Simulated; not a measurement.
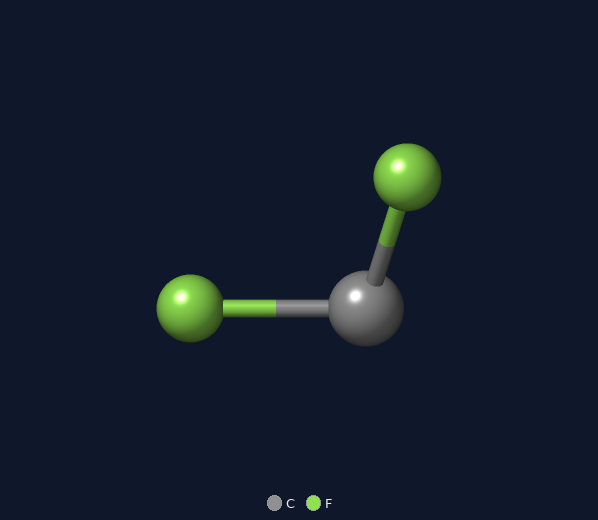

Every bond is drawn as one stick, whatever its order.

The computed structure is the end point of a PBE0-D4/def2-TZVP optimisation.

**Count the atoms of each element.**

CF₂, 3 atoms: 1 carbon and 2 fluorine.

**How many bonds of each kind are drawn?**

2 C–F. Sticks follow a distance rule.

**Which point group does it belong to?**

C2v.

Time and hardware: the PBE0-D4/def2-TZVP relaxation behind this (3 atoms in its input) took 3.7 s of wall time on 2 threads (processor not recorded). The program was a development build.
